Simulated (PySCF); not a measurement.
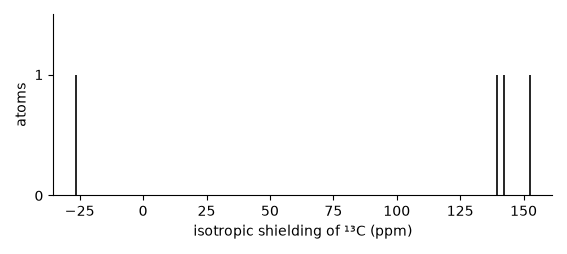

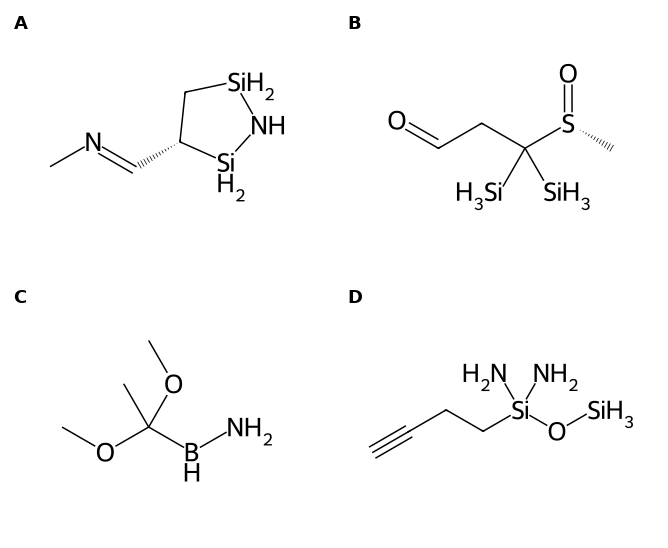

The sticks are computed shieldings of one of the molecules, for one fixed geometry (GFN2-xTB) with near-equal lines merged to their mean. Low shielding means a high chemical shift. Method: GIAO PBE0/pcSseg-1 NMR shielding, non-relativistic, gas phase (PySCF 2.14.0).

Match the spectrum to a structure.

Answer. B, `C[S@@](=O)C([SiH3])([SiH3])CC=O`. Its 4 C atoms give lines at −26.5, 139.4, 142.3, 152.3 ppm.

The geometry is semi-empirical. Around B, Si such bond lengths and angles can be off by a tenth of an ångström or more and by several degrees, and values that hang on the shape move with them.

Timing: 4 timed runs behind this (PBE0/pcSseg-1 NMR shielding; inputs of 20 to 21 atoms) took 62 s to 1.8 min of wall time each, on one thread of Arm Neoverse N1. The hosts were shared, so the times are rough.
